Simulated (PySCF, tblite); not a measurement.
# C₅H₇F₃Ge: geometry, infrared bands and NMR shifts

Wanted: the infrared bands and NMR shifts of C₅H₇F₃Ge (`FC(F)=[C](F)[GeH]1[CH2]C[CH2]1`), by calculation.

Computed with tblite 0.8.0 and PySCF 2.14.0, with density-fitted response routines of our own, on a single molecule in the gas phase. Atoms are numbered from 0 throughout.

### Step 1. The molecule as given

16 atoms, charge 0, multiplicity 1; geometry from: force field or distance geometry start.

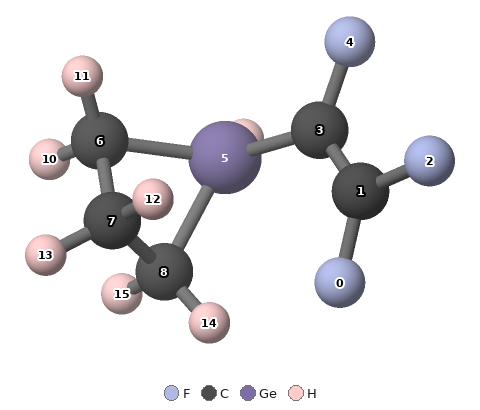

As it starts; fluorine light blue, carbon dark grey, germanium purple, hydrogen pink, atoms numbered; sticks join atoms by distance.

### Step 2. Optimising the geometry with GFN2-xTB

The job: settings as JSON, then the geometry in Å.

```
{"job": {"kind": "relax", "xc": "GFN2-xTB", "basis": "xTB"}, "charge": 0, "multiplicity": 1}
F      1.376100    -2.030300     0.972700
C      2.148600    -0.916700     0.936300
F      3.324000    -0.943400     1.685400
C      1.857800     0.179400     0.239300
F      2.757800     1.192900     0.338600
Ge     0.319300     0.410400    -0.827900
C     -1.199900     1.272300    -0.021400
C     -1.369900     0.067400     0.878800
C     -1.068900    -0.825600    -0.305800
H      0.513300     0.656300    -2.327500
H     -2.051400     1.348900    -0.722200
H     -1.024600     2.195500     0.527800
H     -0.621600     0.071900     1.689400
H     -2.418400    -0.055400     1.267100
H     -0.705200    -1.783600     0.016200
H     -1.844700    -0.831200    -1.090700
```

Command:

```console
OMP_NUM_THREADS=1 python probes_run.py task.json out
```

The driver reads the jobs from task.json and runs them one after another.

What it wrote:

```text
step      E/eV     max force
  0    -823.98065    3.087
  1    -824.39394    1.684
  2    -824.61644    1.144
  3    -824.77811    1.059
  4    -824.87423    0.557
  5    -824.90351    0.475
  6    -824.93501    0.418
  7    -824.95905    0.625
  8    -824.97688    0.338
  9    -824.98892    0.315
 10    -825.00080    0.349
 11    -825.01721    0.432
 12    -825.03538    0.470
 13    -825.04849    0.311
 14    -825.05606    0.201
 15    -825.06206    0.208
 16    -825.06769    0.243
 17    -825.07318    0.234
 18    -825.07779    0.200
 19    -825.08208    0.199
 20    -825.08709    0.222
 21    -825.09318    0.278
 22    -825.09899    0.219
 23    -825.10325    0.144
 24    -825.10647    0.160
 25    -825.10984    0.193
 26    -825.11392    0.198
 27    -825.11848    0.174
 28    -825.12281    0.172
 29    -825.12627    0.205
 30    -825.12889    0.185
 31    -825.13093    0.128
 32    -825.13256    0.091
 33    -825.13397    0.096
 34    -825.13536    0.109
 35    -825.13682    0.116
 36    -825.13823    0.115
 37    -825.13931    0.092
 38    -825.13993    0.051
 39    -825.14027    0.055
 40    -825.14057    0.049
 41    -825.14095    0.052
 42    -825.14140    0.066
 43    -825.14175    0.053
 44    -825.14218    0.049
 45    -825.14262    0.052
 46    -825.14305    0.045
 47    -825.14339    0.049
 48    -825.14370    0.043
 49    -825.14401    0.056
 50    -825.14430    0.048
 51    -825.14456    0.039
 52    -825.14481    0.045
 53    -825.14510    0.075
 54    -825.14544    0.086
 55    -825.14578    0.070
 56    -825.14607    0.047
 57    -825.14639    0.059
 58    -825.14684    0.093
 59    -825.14742    0.109
 60    -825.14794    0.081
 61    -825.14831    0.051
 62    -825.14862    0.054
 63    -825.14907    0.086
 64    -825.14967    0.104
 65    -825.15025    0.076
 66    -825.15063    0.041
 67    -825.15086    0.040
 68    -825.15106    0.054
 69    -825.15125    0.049
 70    -825.15143    0.032
 71    -825.15161    0.035
 72    -825.15181    0.050
 73    -825.15205    0.058
 74    -825.15222    0.043
 75    -825.15237    0.032
 76    -825.15246    0.023
 77    -825.15255    0.032
 78    -825.15261    0.029
 79    -825.15267    0.022
 80    -825.15273    0.021
 81    -825.15281    0.025
 82    -825.15295    0.047
 83    -825.15319    0.061
 84    -825.15344    0.050
 85    -825.15364    0.033
 86    -825.15383    0.039
 87    -825.15411    0.043
 88    -825.15457    0.066
 89    -825.15520    0.064
 90    -825.15579    0.064
 91    -825.15612    0.080
 92    -825.15631    0.110
 93    -825.15685    0.048
 94    -825.15724    0.042
 95    -825.15877    0.048
 96    -825.15922    0.056
 97    -825.15966    0.051
 98    -825.15993    0.076
 99    -825.16046    0.062
100    -825.16202    0.095
101    -825.16369    0.124
102    -825.16524    0.098
103    -825.16671    0.092
104    -825.16398    0.463
105    -825.16783    0.181
106    -825.16845    0.211
107    -825.16990    0.061
108    -825.17095    0.196
109    -825.17260    0.195
110    -825.17610    0.131
111    -825.17729    0.115
112    -825.17844    0.086
113    -825.17884    0.176
114    -825.18003    0.066
115    -825.18056    0.051
116    -825.18112    0.049
117    -825.18147    0.058
118    -825.18197    0.062
119    -825.18253    0.085
120    -825.18316    0.080
121    -825.18372    0.105
122    -825.18434    0.089
123    -825.18505    0.085
124    -825.18578    0.050
125    -825.18632    0.064
126    -825.18667    0.062
127    -825.18692    0.051
128    -825.18717    0.041
129    -825.18743    0.036
130    -825.18771    0.026
131    -825.18793    0.042
132    -825.18806    0.030
133    -825.18817    0.029
134    -825.18829    0.021
135    -825.18839    0.027
136    -825.18847    0.021
137    -825.18854    0.019
138    -825.18863    0.018
139    -825.18873    0.022
140    -825.18881    0.014
141    -825.18884    0.017
142    -825.18886    0.012
143    -825.18887    0.010
```

Relaxation path: (not every step is listed)

```csv
step,energy from step 0 (eV),largest force (eV/Å)
0,0.0000,3.0868
1,-0.4133,1.6836
2,-0.6358,1.1438
3,-0.7975,1.0585
4,-0.8936,0.5568
5,-0.9229,0.4752
6,-0.9544,0.4176
7,-0.9784,0.6253
8,-0.9962,0.3381
21,-1.1125,0.2779
34,-1.1547,0.1087
47,-1.1627,0.0488
60,-1.1673,0.0810
73,-1.1714,0.0581
86,-1.1732,0.0392
99,-1.1798,0.0616
112,-1.1978,0.0857
125,-1.2057,0.0640
138,-1.2080,0.0183
139,-1.2081,0.0218
140,-1.2082,0.0143
141,-1.2082,0.0173
142,-1.2082,0.0117
143,-1.2082,0.0099
```

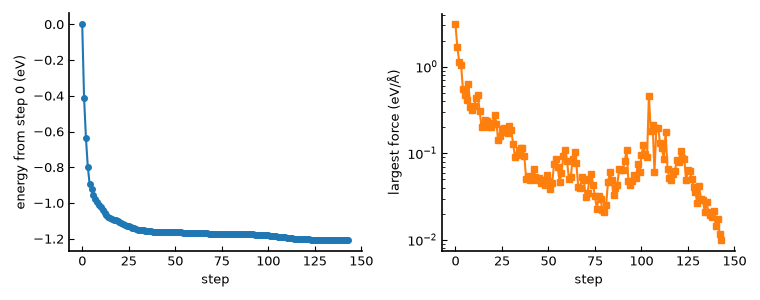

Energy and force, step by step.

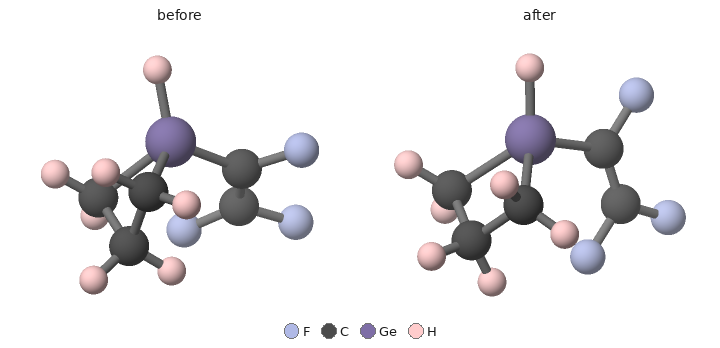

The geometry before (left) and after (right).

Distances of close pairs at the start and the end, largest changes first:

```csv
bond,before (Å),after (Å),change (Å)
C3–Ge5,1.887,1.977,+0.091
Ge5–C6,1.924,1.997,+0.073
C1–F2,1.394,1.324,-0.070
Ge5–C8,1.931,1.996,+0.066
C7–H13,1.125,1.089,-0.036
C7–C8,1.514,1.543,+0.029
C6–C7,1.514,1.543,+0.029
F0–C1,1.356,1.334,-0.022
```

The next job starts from the end point, and lists it.

### Step 3. Vibrational analysis with GFN2-xTB

The job: settings as JSON, then the geometry in Å.

```
{"job": {"kind": "ir", "xc": "GFN2-xTB", "basis": "xTB"}, "charge": 0, "multiplicity": 1}
F      1.243818    -0.751588     1.877416
C      2.285649    -0.440356     1.104884
F      3.423913    -0.704261     1.727813
C      2.079938     0.055875    -0.100599
F      3.122621     0.375104    -0.889331
Ge     0.274515     0.383684    -0.837742
C     -1.038823     1.257397     0.386732
C     -1.685858    -0.113936     0.670108
C     -1.119210    -0.995515    -0.461944
H      0.582173     0.900716    -2.232847
H     -1.715812     1.921383    -0.147193
H     -0.686052     1.772807     1.276073
H     -1.355903    -0.489432     1.636255
H     -2.774474    -0.076068     0.676217
H     -0.821893    -1.990906    -0.143229
H     -1.822201    -1.095958    -1.286540
```

What it wrote:

```text
mode    cm-1     km/mol
  1      23.1      0.09
  2      83.0      0.64
  3      84.9      0.58
  4     106.3      2.52
  5     156.5      2.79
  6     159.9      3.35
  7     226.4      8.40
  8     299.1     22.70
  9     342.8      3.04
 10     414.6     18.33
 11     444.5      0.60
 12     472.0     13.62
 13     490.4     47.23
 14     584.0    102.45
 15     602.6      2.24
 16     605.5     40.76
 17     673.4    113.82
 18     673.5      8.06
 19     768.7     26.54
 20     872.1     35.90
 21     960.2     21.50
 22     969.3     52.34
 23     995.5      0.19
 24    1043.6      0.75
 25    1123.6      2.06
 26    1134.6    185.85
 27    1161.4      9.69
 28    1172.6    209.15
 29    1185.4      9.33
 30    1216.1      0.10
 31    1293.4      0.00
 32    1436.6      1.90
 33    1438.4      3.35
 34    1493.1      0.70
 35    1742.7    225.78
 36    1869.5    405.79
 37    2984.2     15.31
 38    2989.7      2.63
 39    3001.4     77.24
 40    3004.1      3.87
 41    3007.3     33.21
 42    3025.0     38.93
```

Which atoms move in the most intense modes:

```csv
cm⁻¹,km/mol,atoms
584,102.5,"C8 27 %, C6 27 %, Ge5 16 %, H9 12 %"
673,113.8,"H9 33 %, H10 13 %, C6 11 %"
969,52.3,"C3 39 %, F2 24 %, F0 11 %"
1135,185.8,"C3 56 %, F4 28 %"
1173,209.2,"C1 71 %, F0 15 %, F2 11 %"
1743,225.8,"C1 55 %, C3 42 %"
1870,405.8,H9 98 %
3001,77.2,"H13 52 %, H15 20 %, H10 20 %"
```

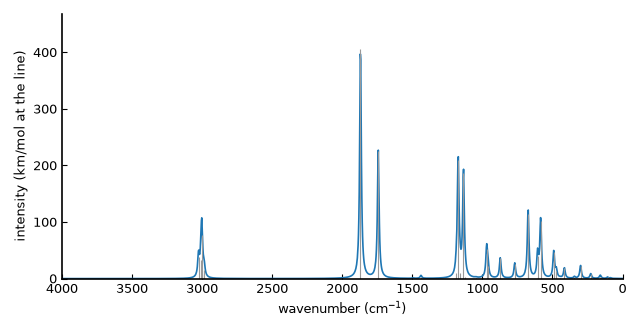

The infrared spectrum from these modes, unscaled. Lines are broadened to a width of 14 cm⁻¹ (Lorentzian).

### Step 4. NMR shieldings: PBE0/pcSseg-1

Settings changed since step 3:

```diff
@@ -1,2 +1,2 @@
-{"job": {"kind": "ir", "xc": "GFN2-xTB", "basis": "xTB"}, "charge": 0, "multiplicity": 1}
+{"job": {"kind": "nmr", "xc": "PBE0", "basis": "pcSseg-1"}, "charge": 0, "multiplicity": 1}
 F      1.243818    -0.751588     1.877416
```

Level: GIAO PBE0/pcSseg-1 NMR shielding, non-relativistic, gas phase.

What it wrote:

```text
coarse grid: 66520 points
cycle   1  E = -2570.0028810271  dE =  6.009e-01  |g| = 1.151e+00  |ddm| = 3.821e+00
cycle   2  E = -2569.8224376595  dE =  1.804e-01  |g| = 1.499e+00  |ddm| = 1.569e+00
cycle   3  E = -2570.1576706227  dE = -3.352e-01  |g| = 1.798e-01  |ddm| = 1.084e+00
cycle   4  E = -2570.1626858511  dE = -5.015e-03  |g| = 7.295e-02  |ddm| = 1.481e-01
cycle   5  E = -2570.1632889589  dE = -6.031e-04  |g| = 1.006e-02  |ddm| = 4.865e-02
cycle   6  E = -2570.1633060689  dE = -1.711e-05  |g| = 5.027e-03  |ddm| = 1.196e-02
cycle   7  E = -2570.1633110107  dE = -4.942e-06  |g| = 8.668e-04  |ddm| = 4.519e-03
final grid: 141496 points
cycle   8  E = -2570.1633285319  dE =  1.083e-07  |g| = 1.416e-03  |ddm| = 3.691e-03
cycle   9  E = -2570.1633275921  dE =  9.399e-07  |g| = 2.462e-03  |ddm| = 3.170e-03
cycle  10  E = -2570.1633289824  dE = -1.390e-06  |g| = 1.119e-04  |ddm| = 2.034e-03
cycle  11  E = -2570.1633289851  dE = -2.663e-09  |g| = 2.695e-05  |ddm| = 1.237e-04
cycle  12  E = -2570.1633289852  dE = -8.185e-11  |g| = 5.702e-06  |ddm| = 1.796e-05
converged SCF energy = -2570.1633289852

GIAO shielding tensors (ppm)
atom      isotropic    diamagn.    paramagn.     s11        s22        s33       span
  0 F      293.216     478.278    -185.062    240.361    299.981    339.305     98.944
  1 C       15.560     249.824    -234.264    -62.724     54.587     54.816    117.539
  2 F      256.635     467.927    -211.292    203.810    281.775    284.321     80.510
  3 C       47.288     258.748    -211.461     13.732     51.361     76.770     63.038
  4 F      373.838     470.104     -96.266    293.760    381.487    446.268    152.507
  5 Ge    1364.618    2754.866   -1390.248   1286.091   1385.404   1422.358    136.267
  6 C      160.628     252.090     -91.462    124.187    171.130    186.568     62.381
  7 C      162.199     250.039     -87.840    139.433    171.650    175.513     36.080
  8 C      160.780     251.772     -90.992    124.094    171.062    187.183     63.089
  9 H       26.166      28.528      -2.362     19.315     22.111     37.073     17.757
 10 H       29.380      30.664      -1.283     25.495     27.301     35.345      9.851
 11 H       29.686      30.952      -1.265     25.980     26.434     36.646     10.666
 12 H       29.157      31.571      -2.414     26.387     27.299     33.785      7.398
 13 H       29.607      29.860      -0.253     24.846     26.904     37.070     12.224
 14 H       29.665      31.068      -1.404     25.952     26.437     36.605     10.652
 15 H       29.386      30.730      -1.344     25.504     27.303     35.350      9.846
```

Run time: 92 s. Hardware: 1 thread of Arm Neoverse N1, shared host; peak memory 1 GiB.

Shifts follow as δ = σ(reference) − σ, with reference shieldings (ppm) from runs at the same level and on the same kind of geometry: 1H TMS 31.72, 13C TMS 186.9, 19F CFCl3 170.9, 73Ge GeMe4 1331. The references are single molecules in the gas phase, so shifts against H2O, NH3, PH3, H3PO4 or CFCl3 are not on the usual liquid scales and can be off by tens of ppm. Atoms listed in one row are averaged.

```csv
atoms,environment,σ (ppm),δ (ppm)
C1,fully substituted alkene carbon,15.6,171.4
C3,fully substituted alkene carbon,47.3,139.6
"C6, C8",sp3 CH2 bonded to Ge,160.7,26.2
C7,sp3 CH2 in a ring,162.2,24.7
H9,"hydrogen on a germanium bonded to 3 C, in a 4-membered ring",26.17,5.55
H12,hydrogen on an sp3 CH2 in a ring,29.16,2.56
"H10, H15",hydrogen on an sp3 CH2 bonded to Ge,29.38,2.33
H13,hydrogen on an sp3 CH2 in a ring,29.61,2.11
"H11, H14",hydrogen on an sp3 CH2 bonded to Ge,29.68,2.04
F2,vinylic fluorine,256.6,-85.7
F0,vinylic fluorine,293.2,-122.3
F4,vinylic fluorine,373.8,-202.9
Ge5,"germanium bonded to 3 C, H, in a 4-membered ring",1365,-34
```

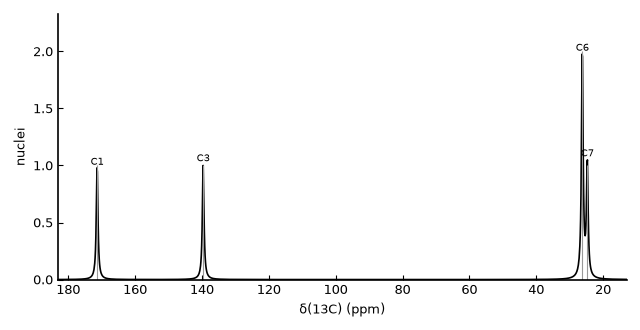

13C lines at the computed shifts, without couplings. Lines are broadened to a width of 0.59 ppm (Lorentzian).

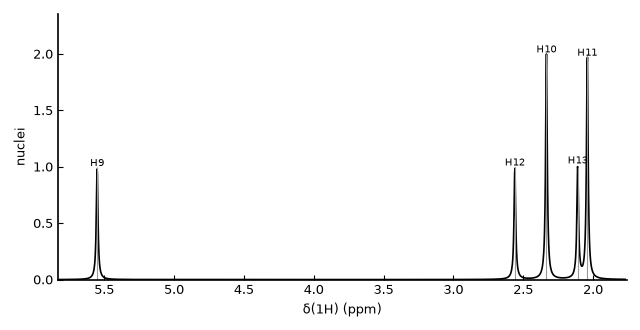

1H lines at the computed shifts, without couplings. Lines are broadened to a width of 0.01 ppm (Lorentzian).

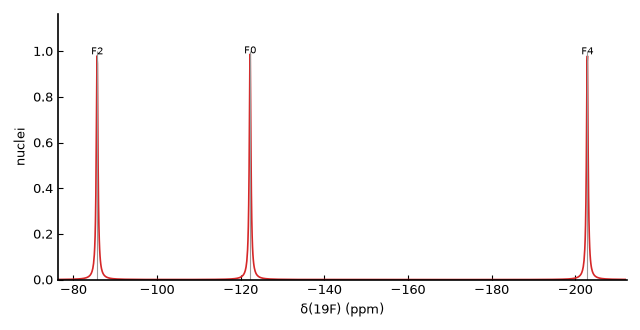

19F lines at the computed shifts, without couplings. Lines are broadened to a width of 0.47 ppm (Lorentzian).

The run also stored atomic charges by several schemes (e):

```csv
atoms,Mulliken,IAO,Hirshfeld,ESP fit
F0,-0.25,-0.25,-0.05,-0.11
C1,0.59,0.51,0.14,0.34
F2,-0.23,-0.23,-0.06,-0.13
C3,-0.17,-0.06,-0.06,-0.13
F4,-0.27,-0.26,-0.09,-0.13
Ge5,0.61,0.74,0.36,0.45
"C6, C8",-0.46,-0.50,-0.15,-0.51
C7,-0.20,-0.25,-0.08,0.32
```

IAO charges:

F0 -0.25; C1 0.51; F2 -0.23; C3 -0.06; F4 -0.26; Ge5 0.74; C6 -0.50; C7 -0.25; C8 -0.50; H9 -0.08; H10 0.15; H11 0.15; H12 0.14; H13 0.14; H14 0.15; H15 0.15

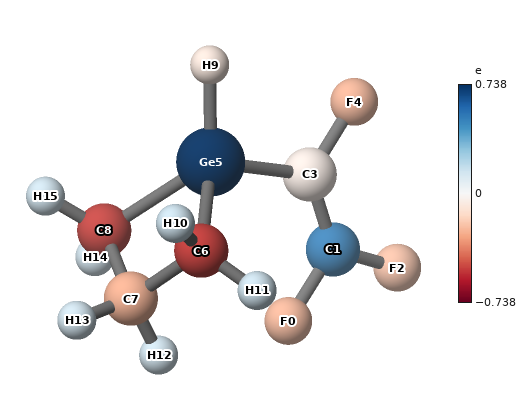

IAO charges, as colours on the atoms.

Mayer bond orders: F0–C1 0.98, C1–F2 1.03, C1–C3 1.69, C3–F4 0.90, C3–Ge5 0.81, Ge5–C6 0.97, C6–C7 0.98, C7–C8 0.98, C8–Ge5 0.97.

Ring of atoms Ge5, C6, C7, C8: NICS(0) 1.3, NICS(1) -0.3, NICS(1)zz 4.3 ppm (means of both faces).

Orbitals, density, ELF and potential are computed afterwards from the orbital file.

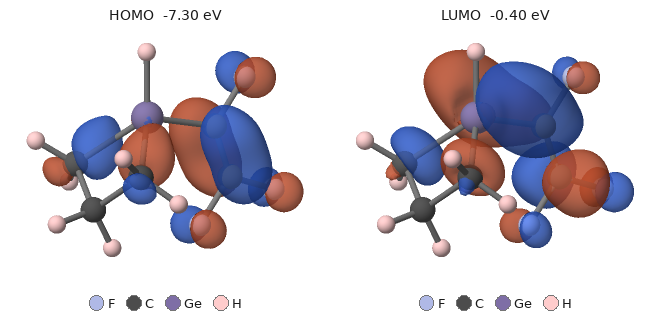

Frontier orbitals at PBE0/pcSseg-1; each surface holds 70 % of the orbital's density, blue and red mark the sign.

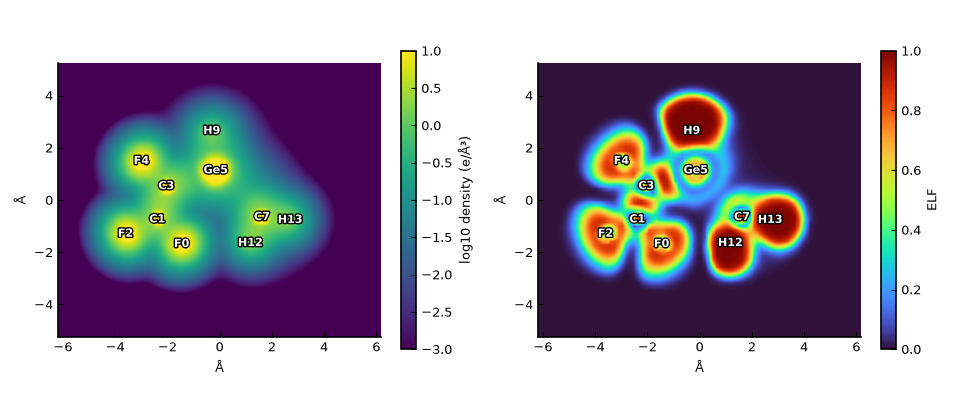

Density (left) and ELF (right) in a plane through or near 10 of the atoms.

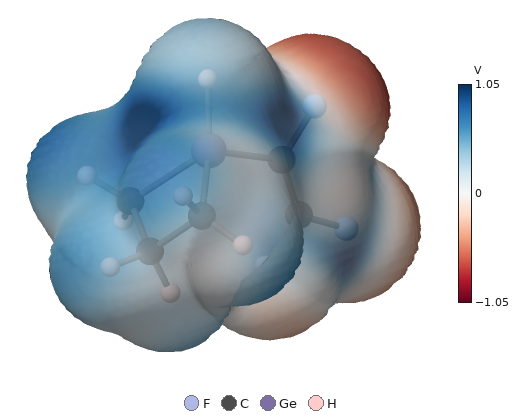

The potential that a unit positive charge feels on the 0.002 e/bohr³ surface, from -0.67 V near F4 to 1.05 V near H9.

### Step 5. What came out

| quantity | value |
| --- | --- |
| strongest single infrared mode (GFN2-xTB) | 1870 cm⁻¹, 406 km/mol |
| zero-point energy (GFN2-xTB) | 66.2 kcal/mol |
| 13C shifts against TMS (PBE0/pcSseg-1, means over atoms taken as alike) | 171.4, 139.6, 26.2, 24.7 ppm |
| 1H shifts against TMS (PBE0/pcSseg-1, means over atoms taken as alike) | 5.55, 2.56, 2.33, 2.11, 2.04 ppm |
| 19F shifts against CFCl3 (PBE0/pcSseg-1) | -85.7, -122.3, -202.9 ppm |
| 73Ge shifts against GeMe4 (PBE0/pcSseg-1) | -34 ppm |
| surface potential, least and greatest | -0.67 V and 1.05 V |

What this shows: Over 143 steps the energy fell by 1.208 eV; of the close pairs, C3–Ge5 changed most, 1.887 to 1.977 Å. No mode is imaginary among the 42: a minimum at this level. The strongest single mode, at 1870 cm⁻¹, moves mainly H9. GFN2-xTB is a fitted tight-binding method: band positions and strengths are rough. Its intensities can rank the bands wrongly. At PBE0/pcSseg-1: Shielding is most anisotropic at F4 (span 153 ppm, paramagnetic term -96 ppm). By nearest atom (PBE0/pcSseg-1), the HOMO sits on C1, C3 about 25 % each; F4 9 % and the LUMO on C1, C3 about 21 % each; Ge5 18 %. Spin-orbit coupling is left out, which matters for shieldings and couplings at and beside the heavy atoms.
